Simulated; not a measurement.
**Honeycomb AlN monolayer in a perpendicular field**

What dipole does a perpendicular field induce in the honeycomb AlN monolayer, and does the gap follow? A positive field points along +c.

Method: plane-wave DFT, PBE-D3(BJ), built-in PAW (set soft_1); PAW set soft_1.

## 1. The structure

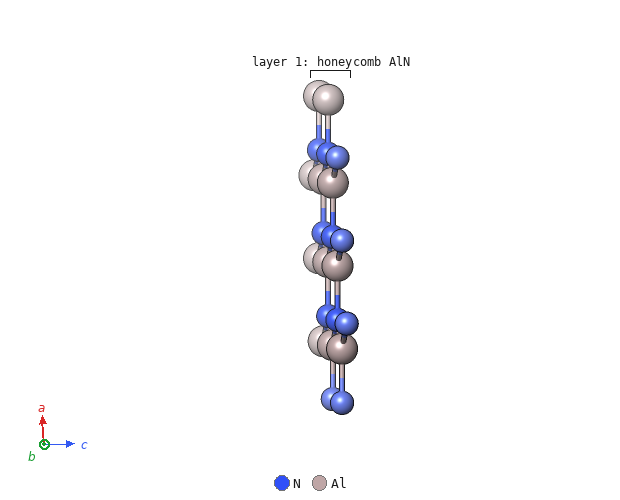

Start, viewed from the side, with the c axis across the page; nitrogen blue, aluminium light grey. 3×2×1 cells are drawn. Some periodic images of atoms are drawn too.

The cell holds 2 atoms: 1 N and 1 Al. Its edges and angles: a = 3.130 Å, b = 3.130 Å, c = 31.000 Å, α = 90.0°, β = 90.0°, γ = 120.0°. Vacuum lies along c.

## 2. Relaxation

The starting cell is a guess, so the in-plane lattice and the atoms are relaxed first, with the slab cut off from its images along the normal.

Input file input.yaml:

```yaml
crystal:
  lattice:
    - [3.13, 0.0, 0.0]
    - [-1.565, 2.7106595138, 0.0]
    - [0.0, 0.0, 31.0]
  atoms:
    - { symbol: "N", position: [0.6666666667, 0.3333333333, 0.5] }
    - { symbol: Al, position: [0.3333333333, 0.6666666667, 0.5] }
  periodic: [true, true, false]
kpoints:
  mp_grid: { grid: [12, 12, 1] }
hamiltonian:
  xc: pbe
  dispersion: d3bj
  pseudopotentials: { kind: paw, paw: { folder: soft_1 } }
scf:
  occupations: { method: fermi_dirac, width: 0.05 }
  convergence: { dr2_threshold: 1.0e-09 }
relax:
  f_tol: 0.004
  max_steps: 90
  cell: {}
output:
  write_potential: true
  write_density: true
  volumetric_format: npy
```

Launch:

```sh
$ dft run input.yaml --threads 2 --pin off --max-ram 3072MiB --backend cpu --events-out ev --progress --plain --runs-dir out
```

Numbers of over 12 decimals in the logs are rounded to 6 here.

Output:

```text
Warning: relax.cell: scf.convergence.dr2_threshold = 1e-9 eV is looser than the 2e-10 eV advised for a relaxation that steers and ends on the stress (1e-10 eV for each atom of the cell: 2). What an SCF threshold leaves in a stress goes as its square root, and in the free energy as the threshold itself, and one threshold admits the most on a small cell: [figures from the program's tests cut] Set scf.convergence.dr2_threshold to 2e-10 eV or tighter. The threshold is an SCF's pass mark: one that does not reach it within its budget of iterations ends unconverged, or closes short of it on a stop that the run arms, and scf.convergence.dr2_threshold's page says what that costs each kind of run
Engine: dft, aarch64-unknown-linux-gnu
Pseudopotentials: kind: paw
Pseudopotential: N, paw, valence charge 5, recommended cutoff 420 eV (normal), soft_1/N.paw
Pseudopotential: Al, paw, valence charge 3, recommended cutoff 420 eV (normal), soft_1/Al.paw
Functional definition: PBE
  parameter kappa = 0.804
  parameter beta = 0.066725
  exchange = pbe_x(kappa = kappa, mu = beta*pi^2/3)
  correlation = pbe_c(beta = beta)
Crystal: 2 atoms, lattice volume = 263.015 Å³
Basis set: ecut = 420 eV, 5119 PW (Γ), exchange–correlation on 48×48×432 points (8 copies of the dense FFT grid, shifted against one another)
Bands: 8, of which v1, the nominal top of the filled ones, is band 4 counted from 1 (3 counted from 0)
Symmetry: 12 space group operations
Space group: P-6m2 (ITA 187), of the structure as read, at distance tolerance 6.4e-5 Å
k-points: 19 of 144 (time reversal used)
Non-local potential: N, projectors of the file, l = 0: 2, l = 1: 2, l = 2: 1
Non-local potential: Al, projectors of the file, l = 0: 2, l = 1: 2, l = 2: 1
PAW form: soft (Blöchl's): semilocal exchange-correlation on the pseudo side does not see the compensation charge
PAW one-centre angular grid: N, 110 points (default); XC on 64 Gauss nodes
PAW one-centre angular grid: Al, 110 points (default); XC on 64 Gauss nodes
Initial density: superposition of atomic densities (neutral atoms: chi_scale 0, normalization atom)
Initial wavefunctions: pseudopotential atomic-orbital guess
Functional: x = pbe(κ = 0.804, μ = 0.219515), c = pbe(β = 0.066725)
SCF iter   1: F=—  HF=-927.287830 eV  |F-HF|=—  |Δ(HF+E_count)|=         —  Δρ=5.91e-2  dr2=1.28e1  ethr=3.10e-3  ⟨swp⟩=10.5  Hψ=1952  notcnv=0
preconditioner: auto → none  [insulator: Δε(μ)=6.036 eV  Ē_g=15.188 eV  σ=0.050 eV  W_gap=1.00  n_scr=14 (ndim 8)  ℏωp=6.5 eV  f_vac=0.800  D(μ)=0.00/eV (n_scr^D=0)  ε∞_Penn≈1.2]
SCF iter   2: F=—  HF=-924.403180 eV  |F-HF|=—  |Δ(HF+E_count)|=    2.88e0  Δρ=4.17e-2  dr2=3.56e0  ethr=3.10e-3  ⟨swp⟩=5.4  Hψ=728  notcnv=0
SCF iter   3: F=—  HF=-923.464516 eV  |F-HF|=—  |Δ(HF+E_count)|=   9.39e-1  Δρ=9.14e-3  dr2=1.64e-1  ethr=3.10e-3  ⟨swp⟩=3.9  Hψ=523  notcnv=0
SCF iter   4: F=—  HF=-923.434995 eV  |F-HF|=—  |Δ(HF+E_count)|=   2.95e-2  Δρ=2.73e-3  dr2=3.44e-2  ethr=2.06e-3  ⟨swp⟩=4.9  Hψ=493  notcnv=0
SCF iter   5: F=—  HF=-923.425435 eV  |F-HF|=—  |Δ(HF+E_count)|=   9.56e-3  Δρ=1.08e-3  dr2=5.42e-3  ethr=4.30e-4  ⟨swp⟩=3.7  Hψ=358  notcnv=0
SCF iter   6: F=—  HF=-923.423852 eV  |F-HF|=—  |Δ(HF+E_count)|=   1.58e-3  Δρ=1.27e-4  dr2=2.85e-5  ethr=6.78e-5  ⟨swp⟩=3.2  Hψ=331  notcnv=0
SCF iter   7: F=—  HF=-923.423823 eV  |F-HF|=—  |Δ(HF+E_count)|=   2.91e-5  Δρ=5.24e-5  dr2=9.57e-6  ethr=3.57e-7  ⟨swp⟩=3.1  Hψ=302  notcnv=0
SCF iter   8: F=—  HF=-923.423819 eV  |F-HF|=—  |Δ(HF+E_count)|=   3.82e-6  Δρ=2.42e-6  dr2=9.93e-9  ethr=1.20e-7  ⟨swp⟩=2.1  Hψ=187  notcnv=0
SCF iter   9: F=—  HF=-923.423821 eV  |F-HF|=—  |Δ(HF+E_count)|=   1.49e-6  Δρ=1.14e-6  dr2=1.41e-9  ethr=1.25e-11  ⟨swp⟩=11.5  Hψ=1007  notcnv=0
SCF iter  10: F=-923.423821 eV  HF=-923.423821 eV  |F-HF|=1.51e-11  |Δ(HF+E_count)|=  5.73e-10  Δρ=1.84e-7  dr2=5.58e-11  ethr=1.25e-11  ⟨swp⟩=8.3  Hψ=739  notcnv=0
SCF 1 converged in 10 iterations: F = -923.423821 eV  dr2 = 5.58e-11
  greatest PAW one-centre occupation: 0.791 electrons in one spin orbital (limit 2), on the N atom at site 0 (counted from 0), in its partial waves of l = 0
relax step   1: F+E_penalty+E_count = -923.42382061 eV  Δ(F+E_penalty+E_count) = +0.000e0 eV  max|allowed force component| = 1.388e-16 eV/Å  Δτ_max = 0.0000 Å  P = -0.590 N/m  Ω = 263.015 Å³  fix = [c, alpha, beta]  reactions: c -0.000 N/m  (10 SCF iters, accepted)
Crystal: 2 atoms, lattice volume = 262.363 Å³
Basis set: ecut = 420 eV, 5095 PW (Γ), exchange–correlation on 48×48×432 points (8 copies of the dense FFT grid, shifted against one another)
Initial density: handed on by an earlier stage of this run
Initial wavefunctions: those handed on with the density
iter 1 solved again at ethr=3.56e-6 eV; its pass at ethr=3.10e-3 eV (dr2=2.85e-4 eV) is discarded
SCF iter   1: F=—  HF=-923.424611 eV  |F-HF|=—  |Δ(HF+E_count)|=         —  Δρ=2.77e-4  dr2=2.77e-4  ethr=3.56e-6  ⟨swp⟩=1.5  Hψ=1133  notcnv=0
preconditioner: auto → none  [insulator: Δε(μ)=2.920 eV  Ē_g=11.439 eV  σ=0.050 eV  W_gap=1.00  n_scr=14 (ndim 8)  ℏωp=6.5 eV  f_vac=0.835  D(μ)=0.00/eV (n_scr^D=0)  ε∞_Penn≈1.3]
SCF iter   2: F=—  HF=-923.424557 eV  |F-HF|=—  |Δ(HF+E_count)|=   5.39e-5  Δρ=2.03e-4  dr2=9.40e-5  ethr=3.47e-6  ⟨swp⟩=2.0  Hψ=249  notcnv=0
SCF iter   3: F=—  HF=-923.424512 eV  |F-HF|=—  |Δ(HF+E_count)|=   4.52e-5  Δρ=3.39e-5  dr2=2.24e-6  ethr=1.18e-6  ⟨swp⟩=3.1  Hψ=268  notcnv=0
SCF iter   4: F=—  HF=-923.424513 eV  |F-HF|=—  |Δ(HF+E_count)|=   1.12e-6  Δρ=6.18e-6  dr2=6.99e-8  ethr=2.80e-8  ⟨swp⟩=2.6  Hψ=250  notcnv=0
SCF iter   5: F=—  HF=-923.424511 eV  |F-HF|=—  |Δ(HF+E_count)|=   2.14e-6  Δρ=1.37e-6  dr2=5.87e-9  ethr=8.74e-10  ⟨swp⟩=2.8  Hψ=263  notcnv=0
SCF iter   6: F=-923.424511 eV  HF=-923.424511 eV  |F-HF|=1.49e-10  |Δ(HF+E_count)|=   1.20e-9  Δρ=2.90e-7  dr2=2.31e-10  ethr=1.25e-11  ⟨swp⟩=9.5  Hψ=827  notcnv=0
SCF 2 converged in 6 iterations: F = -923.424511 eV  dr2 = 2.31e-10
relax step   2: F+E_penalty+E_count = -923.42451088 eV  Δ(F+E_penalty+E_count) = -6.903e-4 eV  max|allowed force component| = 1.110e-16 eV/Å  Δτ_max = 0.0000 Å  P = -0.332 N/m  Ω = 262.363 Å³  energy of the carried Pulay correction = +8.489e-5 eV  fix = [c, alpha, beta]  reactions: c -0.000 N/m  (6 SCF iters, accepted)
Crystal: 2 atoms, lattice volume = 261.525 Å³
Basis set: ecut = 420 eV, 5071 PW (Γ), exchange–correlation on 48×48×432 points (8 copies of the dense FFT grid, shifted against one another)
iter 1 solved again at ethr=5.92e-6 eV; its pass at ethr=3.10e-3 eV (dr2=4.73e-4 eV) is discarded
SCF iter   1: F=—  HF=-923.425052 eV  |F-HF|=—  |Δ(HF+E_count)|=         —  Δρ=3.59e-4  dr2=4.63e-4  ethr=5.92e-6  ⟨swp⟩=1.6  Hψ=1138  notcnv=0
preconditioner: auto → none  [insulator: Δε(μ)=2.938 eV  Ē_g=11.461 eV  σ=0.050 eV  W_gap=1.00  n_scr=14 (ndim 8)  ℏωp=6.5 eV  f_vac=0.835  D(μ)=0.00/eV (n_scr^D=0)  ε∞_Penn≈1.3]
SCF iter   2: F=—  HF=-923.424961 eV  |F-HF|=—  |Δ(HF+E_count)|=   9.15e-5  Δρ=2.61e-4  dr2=1.55e-4  ethr=5.79e-6  ⟨swp⟩=2.0  Hψ=243  notcnv=0
SCF iter   3: F=—  HF=-923.424919 eV  |F-HF|=—  |Δ(HF+E_count)|=   4.14e-5  Δρ=4.42e-5  dr2=3.74e-6  ethr=1.94e-6  ⟨swp⟩=3.1  Hψ=275  notcnv=0
SCF iter   4: F=—  HF=-923.424898 eV  |F-HF|=—  |Δ(HF+E_count)|=   2.14e-5  Δρ=7.10e-6  dr2=9.96e-8  ethr=4.68e-8  ⟨swp⟩=2.4  Hψ=243  notcnv=0
SCF iter   5: F=—  HF=-923.424898 eV  |F-HF|=—  |Δ(HF+E_count)|=   1.63e-7  Δρ=1.87e-6  dr2=1.09e-8  ethr=1.24e-9  ⟨swp⟩=2.9  Hψ=269  notcnv=0
SCF iter   6: F=-923.424898 eV  HF=-923.424898 eV  |F-HF|=4.60e-10  |Δ(HF+E_count)|=   2.30e-9  Δρ=4.70e-7  dr2=6.30e-10  ethr=1.25e-11  ⟨swp⟩=8.5  Hψ=985  notcnv=0
SCF 3 converged in 6 iterations: F = -923.424898 eV  dr2 = 6.30e-10
  greatest PAW one-centre occupation: 0.792 electrons in one spin orbital (limit 2), on the N atom at site 0 (counted from 0), in its partial waves of l = 0
relax step   3: F+E_penalty+E_count = -923.42489808 eV  Δ(F+E_penalty+E_count) = -3.872e-4 eV  max|allowed force component| = 2.128e-16 eV/Å  Δτ_max = 0.0000 Å  P = +0.004 N/m  Ω = 261.525 Å³  energy of the carried Pulay correction = +1.943e-4 eV  fix = [c, alpha, beta]  reactions: c +0.000 N/m  (6 SCF iters, accepted)
Initial wavefunctions: pseudopotential atomic-orbital guess (no wavefunctions were taken with the density)
iter 1 solved again at ethr=2.55e-7 eV; its pass at ethr=3.10e-3 eV (dr2=2.04e-5 eV) is discarded
SCF iter   1: F=—  HF=-923.424721 eV  |F-HF|=—  |Δ(HF+E_count)|=         —  Δρ=6.97e-6  dr2=1.72e-8  ethr=2.55e-7  ⟨swp⟩=5.1  Hψ=2323  notcnv=0
eigensolver tolerance schedule: the retry pair's looser diagonalisation over-reported the residual by 1184.56 of it (diagonalisation noise at 0.11 of the residual, at the tolerance the schedule requests for it); recorded, not acted on — ethr = c·dr2/N_el stays at c = 1.0e-1
preconditioner: auto → none  [insulator: Δε(μ)=2.920 eV  Ē_g=11.438 eV  σ=0.050 eV  W_gap=1.00  n_scr=14 (ndim 8)  ℏωp=6.5 eV  f_vac=0.835  D(μ)=0.00/eV (n_scr^D=0)  ε∞_Penn≈1.3]
SCF iter   2: F=—  HF=-923.424702 eV  |F-HF|=—  |Δ(HF+E_count)|=   1.84e-5  Δρ=3.74e-6  dr2=8.26e-9  ethr=2.15e-10  ⟨swp⟩=3.5  Hψ=316  notcnv=0
SCF iter   3: F=—  HF=-923.424702 eV  |F-HF|=—  |Δ(HF+E_count)|=   1.50e-8  Δρ=1.78e-6  dr2=2.24e-9  ethr=1.03e-10  ⟨swp⟩=2.2  Hψ=220  notcnv=0
SCF iter   4: F=-923.424702 eV  HF=-923.424702 eV  |F-HF|=6.17e-11  |Δ(HF+E_count)|=   3.59e-9  Δρ=1.70e-7  dr2=1.42e-11  ethr=1.25e-11  ⟨swp⟩=14.2  Hψ=1249  notcnv=0
SCF 4 converged in 4 iterations: F = -923.424702 eV  dr2 = 1.42e-11
relax step   4: F+E_penalty+E_count = -923.42470212 eV  Δ(F+E_penalty+E_count) = +1.960e-4 eV  max|allowed force component| = 1.943e-16 eV/Å  Δτ_max = 0.0000 Å  P = -0.002 N/m  Ω = 261.525 Å³  fix = [c, alpha, beta]  reactions: c -0.000 N/m  stress off target by 1.68e-3 N/m on what of the cell is left free  SCF on the basis re-selected at this cell (its energy is not comparable with the rows above)  (4 SCF iters)
basis re-selected at this cell: Δ(F+E_penalty+E_count) = +1.960e-4 eV, ΔP = -0.006 N/m vs the last step (what re-selecting the basis moved, of the pressure what is left beyond the Pulay correction that the steps carried, after the strain that the cell walked since its last selection, with what the two solves' SCF thresholds leave and, on support functions, any second-order correction that the steps lacked; it is no m [...]
SCF converged after 4 iterations
Free energy (F): -923.424702 eV
Harris-Foulkes:  -923.424702 eV  (|F-HF|=6.17e-11)
Internal energy: -923.424702 eV  (E = F + TS)
E sigma→0 (E₀):  -923.424702 eV
Fermi energy:    -3.824564 eV
--- Per-component energies (eV) ---
  E_band       = -80.309333
  E_kinetic    = 153.184658
  E_local      = -5147.694101  (includes V_loc(G=0)·N_el)
  E_nonlocal   = 45.163101
  E_hartree    = 2498.874509
  E_xc         = -97.345805
  E_vxc        = -104.568316  (∫ρ·V_xc dr)
  E_paw        = -597.923171  (= ΣΔE_a)
  E_vpaw       = -24.144538  (= ΣTr[D̂ρ^β])
  E_aug_tail   = 0.000875  (compensation charges beyond the density's cutoff)
  E_ewald      = 2222.500131
  E_disp       = -0.184899  (pairwise vdW)
  E_smearing   = -0.000000  (= −TS)
  E_closure    = -0.000000  (closes the sum)
  Σ components = -923.424702   (vs F -923.424702, Δ=0.00e0)
--- Forces (eV/Å), atoms counted from 1 ---
  atom   1  N      0.00000000     0.00000000     0.00000000
  atom   2  Al     0.00000000    -0.00000000    -0.00000000
  max |Σ_I F_I| component: 1.30e-16 eV/Å
--- 2D stress c σ (N/m, compression-positive) ---
       -0.001680       0.000000       0.000000
        0.000000      -0.001680       0.000000
        0.000000       0.000000       0.000000
  P = ½ c Tr σ = -0.0017 N/m
--- Band table (eV; the first three rows and the last of 19) ---
  k-point 0: bands = ["-19.0026", "-7.5800", "-6.0271", "-6.0271", "-2.3993", "-0.4522 (-0.4526°)", "0.0767", "0.3080"]
  k-point 1: bands = ["-18.9279", "-7.4848", "-6.4098", "-6.0828", "-2.1398", "-0.3379 (-0.3382°)", "0.2316", "0.4433"]
  k-point 2: bands = ["-18.7143", "-7.2912", "-7.2077", "-6.2293", "-1.5438", "-0.0209 (-0.0210°)", "0.6791", "0.8447"]
  k-point 18: bands = ["-17.4228", "-9.1417", "-8.9229", "-5.3196", "0.7362", "2.7990", "2.9911", "3.8509"]
  ° read free of the cell's end (the report's vacuum.weakly_bound_levels)
--- Relaxed structure (3 steps of the walk, 3 accepted, 1 SCFs on fresh bases) ---
  F+E_penalty+E_count = -923.42470212 eV   max|allowed force component| = 1.943e-16 eV/Å   (the final SCF, on the basis selected at the relaxed cell)
  cell:  # Å, volume = 261.5252 Å³
    - [3.121121, 0.0, 0.0]
    - [-1.560561, 2.702970, 0.0]
    - [0.0, 0.0, 31.0]
  atoms:
    - { symbol: N, position: [0.666667, 0.333333, 0.500000] }
    - { symbol: Al, position: [0.333333, 0.666667, 0.500000] }
```

Run time: 15 s. Hardware: 2 threads of Arm Neoverse N1, shared host; peak memory 0.43 GiB; 29 s of CPU time.

Relaxation path:

| step | energy less that of the first step (eV) | largest force component (eV/Å) | volume (Å³) |
| --- | --- | --- | --- |
| 1 | 0.0000 | 0.0000 | 263.02 |
| 2 | -0.0007 | 0.0000 | 262.36 |
| 3 | -0.0011 | 0.0000 | 261.53 |
| 4* | -0.0009 | 0.0000 | 261.53 |

Relaxation steps marked * repeat the geometry before them on a plane-wave basis chosen anew for their cell, so energy and pressure can jump there.

Forces are held to the 12 operations that the run works with; a distortion that breaks them can't arise in this run.

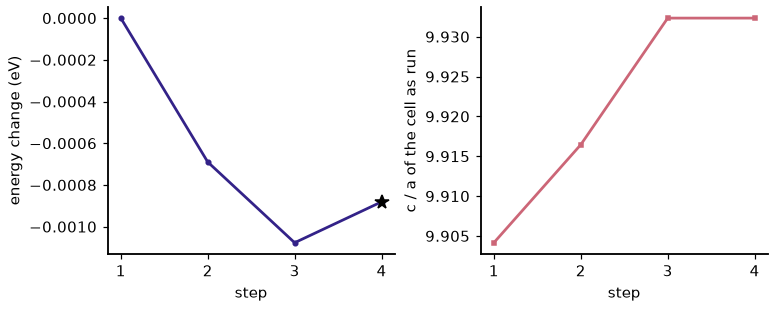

Energy and cell shape along the relaxation. Stars mark steps on a basis chosen anew.

| cell as run | before | after | change |
| --- | --- | --- | --- |
| a (Å) | 3.130 | 3.121 | -0.3 % |
| b (Å) | 3.130 | 3.121 | -0.3 % |

The relaxed structure:

```xyz
2
Lattice="3.1211 0.0000 0.0000 -1.5606 2.7030 0.0000 0.0000 0.0000 31.0000" Properties=species:S:1:pos:R:3
N     1.5606    0.9010   15.5000
Al    0.0000    1.8020   15.5000
```

This step gave:

```yaml
gap_on_the_k_mesh: 2.920 eV
```

The lattice constant a goes from 3.130 to 3.121 Å.

(Part 1 of 2 ends here.)

[Logs are printed without paths, hosts, clocks, repeated set-up lines and the standing remarks that a program may print on its own settings, such as how far it seeks lower states.]

[Hosts, paths, dates, database ids (printed as entryN), source tags and the programs' standing remarks are cut or masked in the printed files.]

[Maps of the electrostatic potential energy from the program leave out the sawtooth potential of an applied field or a dipole correction, so their vacuum need not be flat; planar profiles and work functions include it.]
